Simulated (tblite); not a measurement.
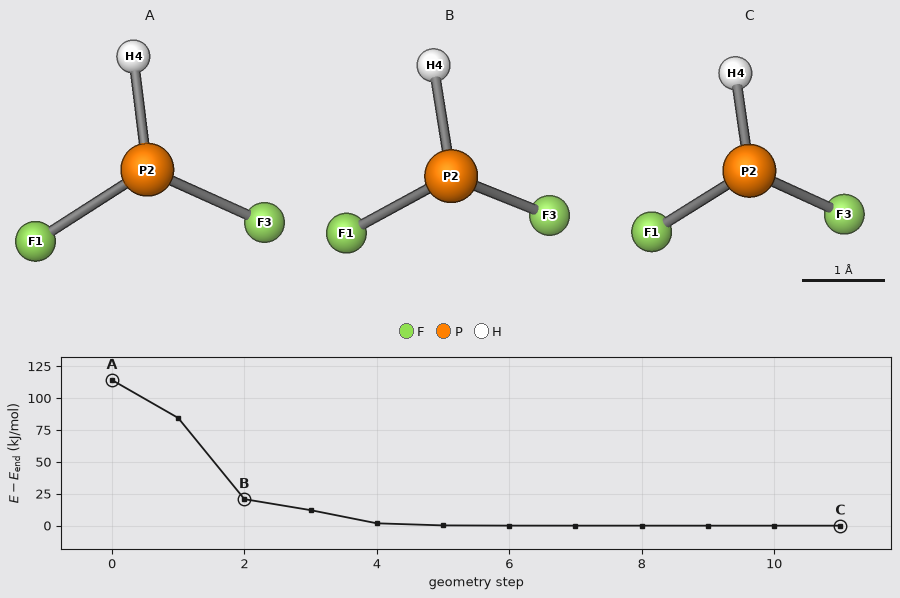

Frames of a relaxation of PHF2, marked on the history of the run. The picture is a ball-and-stick view, seen face on.

These are results of GFN2-xTB geometry optimisation, gas phase (tblite 0.8.0), not measurements. 

Q: What happens along the run?

A: F3 moves most after the best rigid fit: 0.27 Å. By element the largest moves are F 0.27 Å, H 0.23 Å, P 0.22 Å. Near-neighbour distances that change, for instance: P2–F3 1.736 → 1.616 Å, F1–P2 1.699 → 1.617 Å, P2–H4 1.460 → 1.418 Å. Among the angles between lasting bonds that change: F3–P2–H4 109.3° → 92.6°, F1–P2–F3 110.7° → 94.8°, F1–P2–H4 108.3° → 92.6°. Over 11 geometry steps the energy falls by 114.2 kJ/mol. The run took 0.02 s on 1 thread of Arm Neoverse V1, on a shared host. From step 0 to 2: P2 moves most (0.25 Å), energy −93.4 kJ/mol. From step 2 to 11: H4 moves most (0.10 Å), energy −20.8 kJ/mol.
